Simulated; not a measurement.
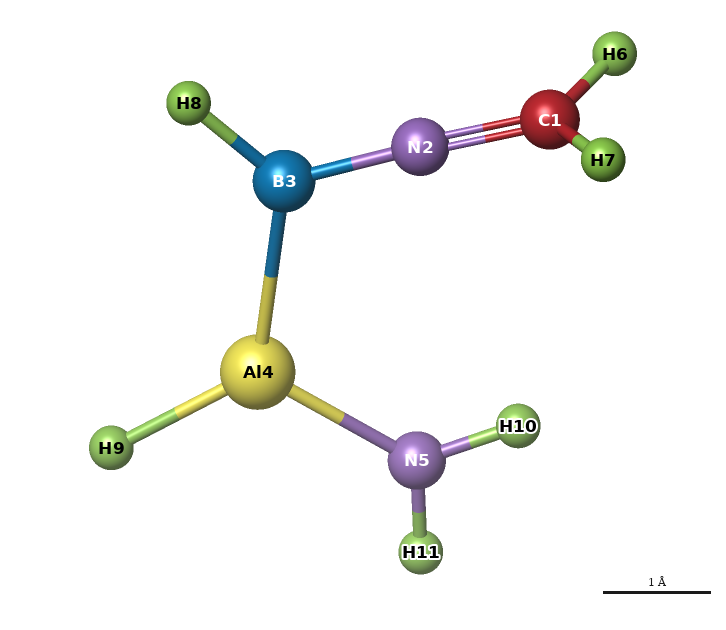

Orthographic view with a scale bar. The geometry was computed by an optimisation with PBE-D4/def2-SVP. No frequency run is at hand to confirm it as a minimum.

Write Cartesian coordinates in Å in the frame of the picture: x to the right, y up, z towards the viewer, origin at the mean of the atomic positions.

```xyz
11
CH6AlBN2
C    1.42   1.46   1.04
N    0.20   1.20   0.80
B   -1.08   0.88   0.51
Al  -1.32  -0.91  -0.62
N    0.17  -1.74  -1.17
H    2.03   2.07   0.34
H    1.92   1.08   1.95
H   -1.97   1.61   0.90
H   -2.70  -1.62  -1.06
H    1.12  -1.42  -0.97
H    0.21  -2.60  -1.72
```

The calculation behind this (11 atoms in its input) needed 20 s of wall time on 4 threads (processor not recorded). The program was a development build.
